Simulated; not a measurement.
# Run report: CH$_{7}$Al, geometry relaxation

- system: CH$_{7}$Al
- method: RKS PBE-D4/6-31G*

The input holds or restrains some coordinates. It belongs to a series of runs on one base structure; here: pulled along the bonds that form and break, towards end A. Figures and captions count atoms from 1; the log counts them from 0 in places.

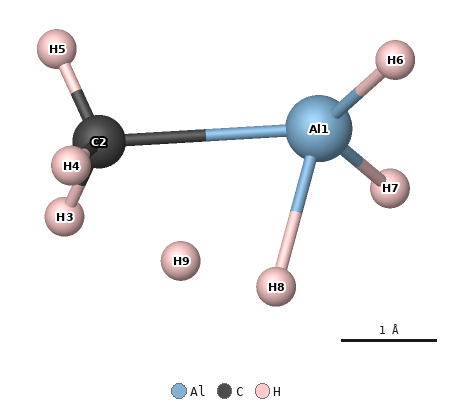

Figure 1. The starting structure (ball-and-stick view, seen at a tilt; atoms are numbered from 1 in the order of the input). Sticks mark near contacts.

Input file
```yaml
crystal:
  periodic: [false, false, false]
  atoms:
    - { symbol: Al, position_ang: [0.0, 0.0, 0.0] }
    - { symbol: C, position_ang: [0.0, 0.0, 2.32] }
    - { symbol: H, position_ang: [-0.9996, -0.3092, 2.6905] }
    - { symbol: H, position_ang: [0.7676, -0.7111, 2.6905] }
    - { symbol: H, position_ang: [0.232, 1.0203, 2.6905] }
    - { symbol: H, position_ang: [1.351, 0.0, -0.78] }
    - { symbol: H, position_ang: [-1.351, 0.0, -0.78] }
    - { symbol: H, position_ang: [-0.2382, -1.749, 0.5865] }
    - { symbol: H, position_ang: [-0.19, -1.3947, 1.5677] }
basis:
  gaussian: { orbitals: "6-31G*" }
hamiltonian:
  xc: pbe
  dispersion: d4
relax:
  f_tol: 0.15
  max_steps: 25
  restrain:
    - { distance: [0, 7], at: 2.76, k: 30.0 }
    - { distance: [8, 1], at: 2.31, k: 30.0 }
    - { distance: [0, 1], at: 1.97, k: 30.0 }
    - { distance: [8, 7], at: 0.66, k: 30.0 }
```

Launch command:
```bash
dft run input.yaml --threads 1 --pin off --max-ram 2048MiB --backend cpu --events-out ev --progress --plain --runs-dir out
```

Log
```
The last accepted step is kept in [file] (removed where the run ends without a failure and the disk answers)
Engine: dft, aarch64-unknown-linux-gnu
Functional definition: PBE
  parameter kappa = 0.804
  parameter beta = 0.06672455060314922
  exchange = pbe_x(kappa = kappa, mu = beta*pi^2/3)
  correlation = pbe_c(beta = beta)
571 factors; integrals over basis functions are off by at most 5.9e-4 eV
mean field evaluation 1: about -7732.3639 eV, gradient 5.0e1 eV
mean field evaluation 2: about -7717.1739 eV, gradient 7.8e1 eV
mean field evaluation 4: about -7738.6731 eV, gradient 3.5e0 eV
mean field evaluation 8: about -7738.7293 eV, gradient 3.2e-2 eV
mean field -7738.72934247 eV, -284.3930578365 hartree, gradient 5.7e-5 eV, S^2 0.000000; 0 other end points of the search recorded, 0 dependent functions left out
the calculation of the forces begins
reference -7738.72938469 eV, -284.3930593882 hartree; 13, 13 occupied and 35, 35 virtual orbitals, 571 factors
relax step   1: F+E_penalty+E_count = -7738.85690525 eV  Δ(F+E_penalty+E_count) = +0.000e0 eV  max|allowed force component| = 3.602e0 eV/Å  E_restraint = 23.84890020 eV  max|allowed force component, restraints' pulls added| = 2.486e1 eV/Å  Δτ_max = 0.0000 Å  (22 SCF iters, accepted)
  distance Al 0 - H 7 = 1.8600 Å
  distance H 8 - C 1 = 1.5960 Å
  distance Al 0 - C 1 = 2.3200 Å
  distance H 8 - H 7 = 1.0443 Å
these checks for a lower state are left out or cut short: starts, cluster_reference, orbital_swaps, neighbouring_geometries, increment
571 factors; integrals over basis functions are off by at most 5.6e-4 eV
mean field evaluation 16: about -7739.5411 eV, gradient 5.7e-1 eV
mean field -7739.53764643 eV, -284.4227624592 hartree, gradient 5.5e-5 eV, S^2 0.000000; 0 other end points of the search recorded, 0 dependent functions left out
the calculation of the forces begins
reference -7739.53768829 eV, -284.4227639977 hartree; 13, 13 occupied and 35, 35 virtual orbitals, 571 factors
relax step   2: F+E_penalty+E_count = -7739.65325360 eV  Δ(F+E_penalty+E_count) = -7.963e-1 eV  max|allowed force component| = 2.097e0 eV/Å  E_restraint = 9.88719347 eV  max|allowed force component, restraints' pulls added| = 1.550e1 eV/Å  Δτ_max = 0.1943 Å  (26 SCF iters, accepted)
  distance Al 0 - H 7 = 2.1790 Å
  distance H 8 - C 1 = 1.8414 Å
  distance Al 0 - C 1 = 2.2434 Å
  distance H 8 - H 7 = 0.8253 Å
these checks for a lower state are left out or cut short: starts, cluster_reference, orbital_swaps, neighbouring_geometries, increment
571 factors; integrals over basis functions are off by at most 7.5e-4 eV
mean field -7739.65290982 eV, -284.4269983107 hartree, gradient 4.1e-6 eV, S^2 0.000000; 0 other end points of the search recorded, 0 dependent functions left out
the calculation of the forces begins
reference -7739.65295110 eV, -284.4269998277 hartree; 13, 13 occupied and 35, 35 virtual orbitals, 571 factors
relax step   3: F+E_penalty+E_count = -7739.76642696 eV  Δ(F+E_penalty+E_count) = -1.132e-1 eV  max|allowed force component| = 3.212e0 eV/Å  E_restraint = 2.45329407 eV  max|allowed force component, restraints' pulls added| = 9.513e0 eV/Å  Δτ_max = 0.1946 Å  (25 SCF iters, accepted)
  distance Al 0 - H 7 = 2.4636 Å
  distance H 8 - C 1 = 2.0926 Å
  distance Al 0 - C 1 = 2.1344 Å
  distance H 8 - H 7 = 0.6973 Å
these checks for a lower state are left out or cut short: starts, cluster_reference, orbital_swaps, neighbouring_geometries, increment
571 factors; integrals over basis functions are off by at most 8.1e-4 eV
mean field evaluation 32: about -7739.9892 eV, gradient 1.2e-4 eV
mean field -7739.98923729 eV, -284.4393581173 hartree, gradient 1.5e-5 eV, S^2 0.000000; 0 other end points of the search recorded, 0 dependent functions left out
the calculation of the forces begins
reference -7739.98927806 eV, -284.4393596156 hartree; 13, 13 occupied and 35, 35 virtual orbitals, 571 factors
relax step   4: F+E_penalty+E_count = -7740.10189225 eV  Δ(F+E_penalty+E_count) = -3.355e-1 eV  max|allowed force component| = 2.209e0 eV/Å  E_restraint = 0.19831135 eV  max|allowed force component, restraints' pulls added| = 3.522e0 eV/Å  Δτ_max = 0.1946 Å  (23 SCF iters, accepted)
  distance Al 0 - H 7 = 2.6783 Å
  distance H 8 - C 1 = 2.2563 Å
  distance Al 0 - C 1 = 2.0218 Å
  distance H 8 - H 7 = 0.6913 Å
these checks for a lower state are left out or cut short: starts, cluster_reference, orbital_swaps, neighbouring_geometries, increment
571 factors; integrals over basis functions are off by at most 7.4e-4 eV
mean field -7740.34276693 eV, -284.4523500918 hartree, gradient 1.6e-5 eV, S^2 0.000000; 0 other end points of the search recorded, 0 dependent functions left out
the calculation of the forces begins
reference -7740.34280764 eV, -284.4523515881 hartree; 13, 13 occupied and 35, 35 virtual orbitals, 571 factors
relax step   5: F+E_penalty+E_count = -7740.45527668 eV  Δ(F+E_penalty+E_count) = -3.534e-1 eV  max|allowed force component| = 1.280e0 eV/Å  E_restraint = 0.07992801 eV  max|allowed force component, restraints' pulls added| = 1.197e0 eV/Å  Δτ_max = 0.2000 Å  (23 SCF iters, accepted)
  distance Al 0 - H 7 = 2.7213 Å
  distance H 8 - C 1 = 2.2896 Å
  distance Al 0 - C 1 = 1.9930 Å
  distance H 8 - H 7 = 0.7137 Å
these checks for a lower state are left out or cut short: starts, cluster_reference, orbital_swaps, neighbouring_geometries, increment
571 factors; integrals over basis functions are off by at most 7.5e-4 eV
mean field -7740.40955523 eV, -284.4548045167 hartree, gradient 1.1e-5 eV, S^2 0.000000; 0 other end points of the search recorded, 0 dependent functions left out
the calculation of the forces begins
reference -7740.40959602 eV, -284.4548060157 hartree; 13, 13 occupied and 35, 35 virtual orbitals, 571 factors
relax step   6: F+E_penalty+E_count = -7740.52144804 eV  Δ(F+E_penalty+E_count) = -6.617e-2 eV  max|allowed force component| = 1.285e0 eV/Å  E_restraint = 0.04735436 eV  max|allowed force component, restraints' pulls added| = 2.330e-1 eV/Å  Δτ_max = 0.1126 Å  (23 SCF iters, accepted)
  distance Al 0 - H 7 = 2.7573 Å
  distance H 8 - C 1 = 2.3199 Å
  distance Al 0 - C 1 = 1.9658 Å
  distance H 8 - H 7 = 0.7151 Å
these checks for a lower state are left out or cut short: starts, cluster_reference, orbital_swaps, neighbouring_geometries, increment
571 factors; integrals over basis functions are off by at most 7.4e-4 eV
mean field -7740.41493817 eV, -284.4550023362 hartree, gradient 3.9e-5 eV, S^2 0.000000; 0 other end points of the search recorded, 0 dependent functions left out
the calculation of the forces begins
reference -7740.41497887 eV, -284.4550038316 hartree; 13, 13 occupied and 35, 35 virtual orbitals, 571 factors
relax step   7: F+E_penalty+E_count = -7740.52680879 eV  Δ(F+E_penalty+E_count) = -5.361e-3 eV  max|allowed force component| = 1.342e0 eV/Å  E_restraint = 0.04785554 eV  max|allowed force component, restraints' pulls added| = 7.657e-2 eV/Å  Δτ_max = 0.0602 Å  (21 SCF iters, accepted)
  distance Al 0 - H 7 = 2.7593 Å
  distance H 8 - C 1 = 2.3215 Å
  distance Al 0 - C 1 = 1.9714 Å
  distance H 8 - H 7 = 0.7153 Å
571 factors; integrals over basis functions are off by at most 7.4e-4 eV
mean field evaluation 64: about -7740.4149 eV, gradient 8.8e-3 eV
```

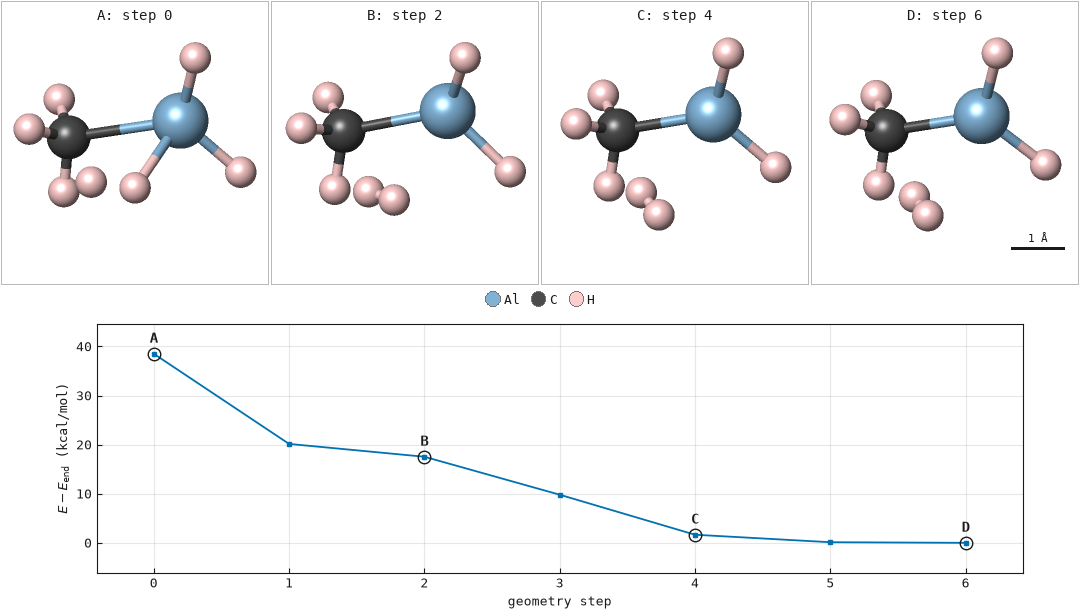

Figure 2. Frames of the restrained relaxation (ball-and-stick view, seen at a tilt) above the curves, on which the letters mark them (the first geometry is step 0 here and step 1 in the log).

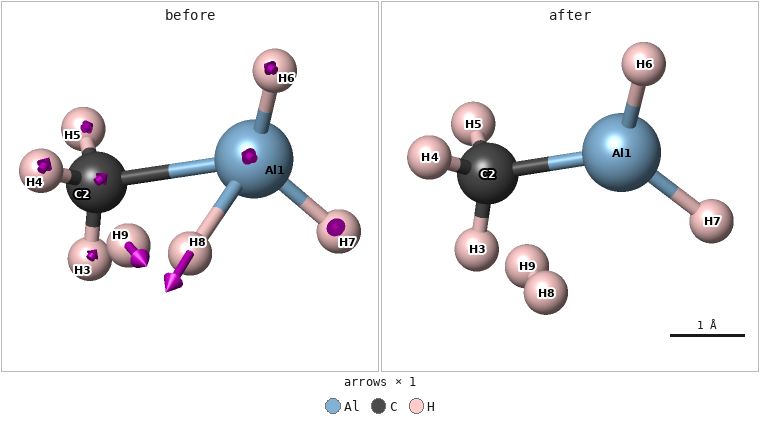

Figure 3. Before (left) and after (right) the restrained relaxation, at one scale (ball-and-stick view, seen at a tilt). The pink arrows give the displacements, at true length. H8 moves most after the best rigid fit: 0.79 Å. Largest moves by element: H 0.79 Å, Al 0.28 Å, C 0.21 Å. Among the contacts that change: Al1–H8 1.860 → 2.759 Å, Al1–C2 2.320 → 1.971 Å, H8–H9 1.044 → 0.715 Å, Al1–H6 1.560 → 1.609 Å. New bonds form: H8–H9 (1.04 → 0.72 Å). Among the angles that change: H3–C2–H5 109.4° → 106.1°, Al1–C2–H3 109.5° → 112.6°. Over 6 geometry steps the energy falls by 38.5 kcal/mol. Largest force component: 3.6 eV/Å at the start, 1.3 eV/Å at the end. (Atoms are counted from 1 in the order of the input.)

```
mean field -7740.41493817 eV, -284.4550023362 hartree, gradient 3.9e-5 eV, S^2 0.000000; 1 other end points of the search recorded, 0 dependent functions left out
the calculation of the forces begins
reference -7740.41497887 eV, -284.4550038316 hartree; 13, 13 occupied and 35, 35 virtual orbitals, 571 factors
Total energy: -7740.52684949 eV, -284.4591150012 hartree
Atom 0 at     0.022001     0.168963     0.215682 Å, force    -0.029463     0.013181    -0.014378 eV/Å
Atom 1 at     0.015073     0.162723     2.187101 Å, force     0.084167     0.274691     0.220105 eV/Å
Atom 2 at    -0.951644    -0.166018     2.606463 Å, force     0.001004    -0.021355    -0.014071 eV/Å
Atom 3 at     0.812086    -0.473730     2.613294 Å, force    -0.026620     0.016427    -0.019897 eV/Å
Atom 4 at     0.195722     1.179060     2.590242 Å, force    -0.002639     0.010194    -0.039616 eV/Å
Atom 5 at     1.403701     0.115529    -0.606542 Å, force    -0.004135    -0.024669     0.015851 eV/Å
Atom 6 at    -1.360030     0.292431    -0.597060 Å, force     0.007343    -0.004089    -0.006571 eV/Å
Atom 7 at    -0.327174    -2.506804     0.791761 Å, force    -0.198243    -1.341998    -0.980763 eV/Å
Atom 8 at    -0.237934    -1.915855     1.184760 Å, force     0.168586     1.077618     0.839340 eV/Å
Dipole moment:    -0.001154    -0.059840     0.184399 e Å
```

Trajectory as extended XYZ (Å, eV, eV/Å), 7 frames, from step=1 to step=7
```
9
Properties=species:S:1:pos:R:3:forces:R:3 step=1 energy=-7738.85690
Al    0.0000    0.0000    0.0000   -0.1453  -0.5273   2.4835
C     0.0000    0.0000    2.3200   -0.0824   0.6878  -1.1143
H    -0.9996   -0.3092    2.6905    0.1030   0.3149   0.2159
H     0.7676   -0.7111    2.6905    0.1329   0.4016   0.3553
H     0.2320    1.0203    2.6905   -0.0262  -0.2910   0.1131
H     1.3510    0.0000   -0.7800    0.5956  -0.0051  -0.0409
H    -1.3510    0.0000   -0.7800   -0.5823   0.1766  -0.0568
H    -0.2382   -1.7490    0.5865   -0.0274  -0.5313   1.6460
H    -0.1900   -1.3947    1.5677    0.0321  -0.2262  -3.6018
9
Properties=species:S:1:pos:R:3:forces:R:3 step=2 energy=-7739.65325
Al    0.0167    0.1554    0.0503   -0.3622  -0.7576   2.0972
C     0.0100    0.0826    2.2925   -0.2785  -1.4708  -1.0787
H    -0.9888   -0.2974    2.6869    0.6553   0.7097  -0.4196
H     0.7603   -0.6925    2.6865   -0.4025   1.1108  -0.4670
H     0.2360    1.0385    2.6998    0.2309   1.1464   0.8467
H     1.3556    0.0018   -0.7784    0.3434   0.0829  -0.0030
H    -1.3513    0.0038   -0.7764   -0.0692   0.2096   0.1351
H    -0.2593   -1.9073    0.6965   -0.0286  -0.1103   0.8067
H    -0.2075   -1.5286    1.4279   -0.0885  -0.9206  -1.9175
9
Properties=species:S:1:pos:R:3:forces:R:3 step=3 energy=-7739.76643
Al    0.0306    0.3060    0.1224   -0.4064  -1.4361   0.8980
C     0.0204    0.1660    2.2522   -0.5771  -3.2120  -0.6022
H    -0.9697   -0.2782    2.6688    0.9166   1.1170  -0.7769
H     0.7469   -0.6626    2.6652   -0.5380   1.6026  -0.9171
H     0.2424    1.0732    2.7219    0.3610   1.7774   1.2180
H     1.3547    0.0049   -0.7751   -0.0081   0.3627   0.2795
H    -1.3431    0.0086   -0.7691    0.3483   0.4794   0.4460
H    -0.2794   -2.0562    0.7494   -0.2321  -1.5486  -2.2438
H    -0.2309   -1.7054    1.3500    0.1357   0.8576   1.6985
9
Properties=species:S:1:pos:R:3:forces:R:3 step=4 energy=-7740.10189
Al    0.0267    0.3483    0.1921   -0.0845  -1.3570  -0.1015
C     0.0232    0.2107    2.2092   -0.2716  -1.8358   0.5156
H    -0.9494   -0.2246    2.6232    0.5309   0.8612  -0.6126
H     0.7432   -0.5969    2.6103   -0.2813   1.1513  -0.7665
H     0.2477    1.1159    2.7522    0.1018   0.7035   0.4667
H     1.3410    0.0407   -0.7421   -0.0636   0.4175   0.3898
H    -1.3073    0.0524   -0.7255    0.1240   0.4652   0.3920
H    -0.3046   -2.2490    0.7555   -0.2426  -1.6994  -2.2085
H    -0.2487   -1.8411    1.3108    0.1869   1.2934   1.9250
9
Properties=species:S:1:pos:R:3:forces:R:3 step=5 energy=-7740.45528
Al    0.0272    0.2093    0.1891   -0.1659  -0.2214   0.3283
C     0.0088    0.1953    2.1819   -0.0661  -1.2627   0.2953
H    -0.9627   -0.1860    2.6003    0.3273   0.4777  -0.3353
H     0.7585   -0.5505    2.5875   -0.2270   0.7133  -0.3246
H     0.2290    1.1571    2.6389    0.0935   0.4818   0.2884
H     1.4011    0.1110   -0.6286    0.0712   0.0499  -0.0191
H    -1.3630    0.2103   -0.6162    0.0063   0.0783  -0.0364
H    -0.3743   -2.4107    0.8053   -0.4932  -1.2801  -1.0792
H    -0.1527   -1.8796    1.2274    0.4539   0.9631   0.8827
9
Properties=species:S:1:pos:R:3:forces:R:3 step=6 energy=-7740.52145
Al    0.0180    0.1765    0.2189    0.0710  -0.1090  -0.0904
C     0.0216    0.1444    2.1844   -0.0259   0.3554   0.1222
H    -0.9624   -0.1532    2.5893    0.0652   0.0207   0.0492
H     0.8041   -0.4880    2.6390   -0.0193   0.0172  -0.0503
H     0.2159    1.1781    2.5336   -0.0271  -0.0073   0.1208
H     1.4102    0.1520   -0.5968   -0.0703  -0.0144   0.0102
H    -1.3715    0.3007   -0.5854    0.0373   0.0041   0.0054
H    -0.3253   -2.5019    0.7769   -0.2003  -1.2846  -1.0892
H    -0.2387   -1.9522    1.2259    0.1694   1.0178   0.9221
9
Properties=species:S:1:pos:R:3:forces:R:3 step=7 energy=-7740.52681
Al    0.0220    0.1690    0.2157   -0.0295   0.0132  -0.0144
C     0.0151    0.1627    2.1871    0.0842   0.2747   0.2201
H    -0.9516   -0.1660    2.6065    0.0010  -0.0214  -0.0141
H     0.8121   -0.4737    2.6133   -0.0266   0.0164  -0.0199
H     0.1957    1.1791    2.5902   -0.0026   0.0102  -0.0396
H     1.4037    0.1155   -0.6065   -0.0041  -0.0247   0.0159
H    -1.3600    0.2924   -0.5971    0.0073  -0.0041  -0.0066
H    -0.3272   -2.5068    0.7918   -0.1982  -1.3420  -0.9808
H    -0.2379   -1.9159    1.1848    0.1686   1.0776   0.8393
```

Summary

- outcome: converged under the restraints of the input
- total energy: −7740.5268 eV
- mean-field energy: −7740.4150 eV
- largest force (length of the vector) at the end, held atoms and coordinates included: 1.674 eV/Å
- hardware: 1 thread of Arm Neoverse V1, 24 GiB of memory available, shared host
- wall time: 12 s
- peak memory: 0.1 GiB
